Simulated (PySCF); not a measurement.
# Excited-state calculation, with input and output: C$_{2}$H$_{5}$GeP

The run: excited-state calculation of C$_{2}$H$_{5}$GeP. Method and program: TDDFT PBE0/def2-SVPD, vertical, gas phase, core orbitals frozen in the response (PySCF 2.14.0).

The geometry comes from this level: GFN2-xTB.

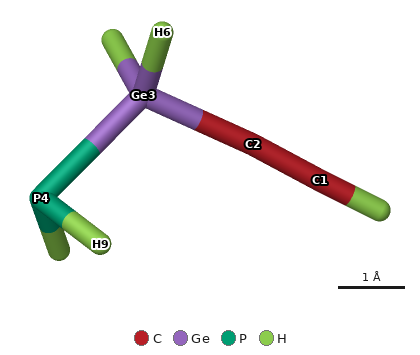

The structure (stick view, seen at a tilt; atoms are numbered from 1 in the order of the input). Sticks mark near contacts.

## Key numbers

| quantity | value |
| --- | --- |
| outcome | converged |
| total energy | −2496.590666 hartree |
| HOMO | −7.63 eV |
| LUMO | −0.36 eV |
| dipole moment | 0.62 D |
| mean polarisability | 79.75 a.u. |
| lowest singlet excitation | 6.11 eV |
| hardware | 1 CPU thread, shared host |
| wall time | 10 s |
| peak memory | 0.67 GiB |

Spin–orbit coupling is left out, which matters for the heavy atoms.

## The input
```
{"job": {"kind": "uv", "xc": "PBE0", "basis": "def2-SVPD", "nstates": 6, "ntriplets": 2}, "charge": 0, "multiplicity": 1}
C     -1.758616    -0.697433    -1.414542
C     -1.002966    -0.608638    -0.482683
Ge     0.252068    -0.377648     0.931717
P      1.777629     1.291123     0.525542
H     -2.432764    -0.795272    -2.217974
H     -0.553809    -0.107940     2.175855
H      0.922625    -1.712821     1.126831
H      2.016509     0.842283    -0.767188
H      0.792885     2.172339     0.097262
```

The first line tells a small driver script what to run in PySCF; the rest is the geometry in Å.

Run as:
```bash
OMP_NUM_THREADS=1 python <driver script> task.json out
```

## What the program printed
```
coarse grid: 36552 points
cycle   1  E = -2496.5490607500  dE = -3.461e-01  |g| = 4.842e-01  |ddm| = 6.259e+00
cycle   2  E = -2496.5407298500  dE =  8.331e-03  |g| = 5.381e-01  |ddm| = 1.606e+00
cycle   3  E = -2496.5903072521  dE = -4.958e-02  |g| = 3.607e-02  |ddm| = 7.283e-01
cycle   4  E = -2496.5902918222  dE =  1.543e-05  |g| = 3.630e-02  |ddm| = 9.479e-02
cycle   5  E = -2496.5906175471  dE = -3.257e-04  |g| = 7.810e-03  |ddm| = 4.796e-02
cycle   6  E = -2496.5906351040  dE = -1.756e-05  |g| = 1.066e-03  |ddm| = 1.674e-02
cycle   7  E = -2496.5906354957  dE = -3.916e-07  |g| = 1.096e-04  |ddm| = 3.341e-03
final grid: 74240 points
cycle   8  E = -2496.5906655691  dE = -5.460e-08  |g| = 1.816e-04  |ddm| = 9.959e-03
cycle   9  E = -2496.5906655462  dE =  2.285e-08  |g| = 3.507e-04  |ddm| = 9.481e-04
cycle  10  E = -2496.5906655786  dE = -3.240e-08  |g| = 5.133e-05  |ddm| = 4.574e-04
cycle  11  E = -2496.5906655794  dE = -7.890e-10  |g| = 5.487e-06  |ddm| = 8.301e-05
```

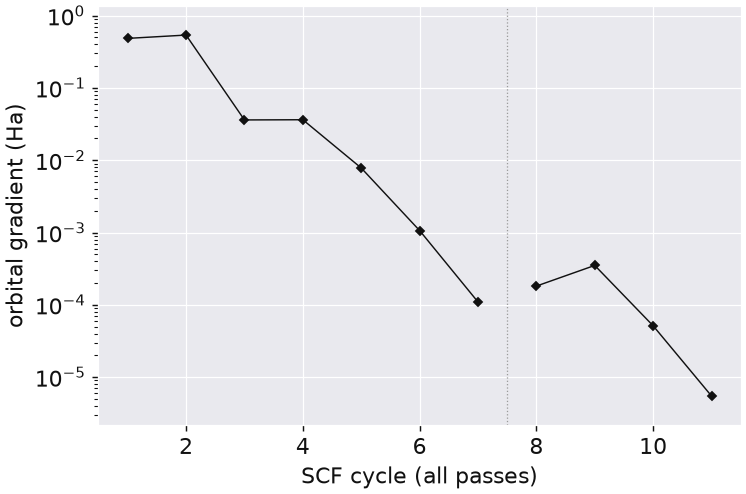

Convergence of the self-consistent field: orbital gradient against the SCF cycle. The dotted line marks the change from a coarse to the final integration grid. The first 7 cycles use a coarse grid, the final grid takes over at cycle 8, and the field converges after 11 cycles in all.

```
converged SCF energy = -2496.5906655794

Static polarisability (au): isotropic 79.754, principal 62.167 75.723 101.372

Singlet excitations
state   eV       nm        f      main configurations
  1   6.1086    203.0   0.00004   H-1->L 0.64, H->L+2 0.15
  2   6.2591    198.1   0.15123   H->L 0.66, H-1->L+2 0.21
  3   6.3290    195.9   0.00305   H->L+2 0.61, H-1->L 0.20, H-2->L+2 0.13
  4   6.6533    186.3   0.02232   H->L+1 0.76, H->L 0.12
  5   6.8069    182.1   0.14615   H-2->L 0.43, H->L+1 0.16, H-1->L+2 0.14
  6   6.8073    182.1   0.01231   H->L+3 0.93

Triplet excitations (Tamm-Dancoff, eV): 4.9275 5.3334
```

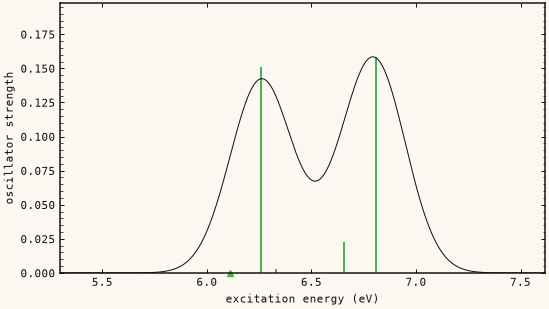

Computed excitations as sticks (degenerate states added up, dark ones marked on the axis), with a Gaussian envelope of 0.35 eV full width at half maximum, scaled to the tallest. Of the 6 states the lowest lies at 6.11 eV (f = 0.000); the strongest line is at 6.81 eV, or 182 nm (f = 0.158, summed over 2 states that lie within 0.004 eV).

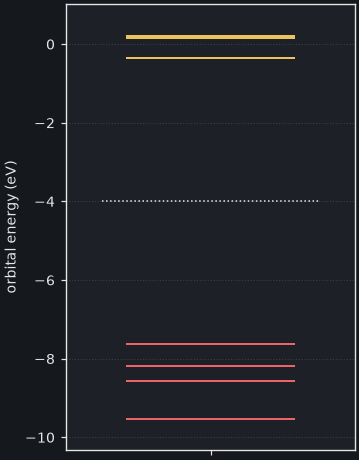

Orbital energies near the frontier; the dotted line parts filled from empty levels, and levels within 0.02 eV of each other stand side by side. Highest filled −7.63 eV, lowest empty −0.36 eV, 7.27 eV apart.

Hardware: one thread of Arm Neoverse V1. The machine was shared with other jobs.
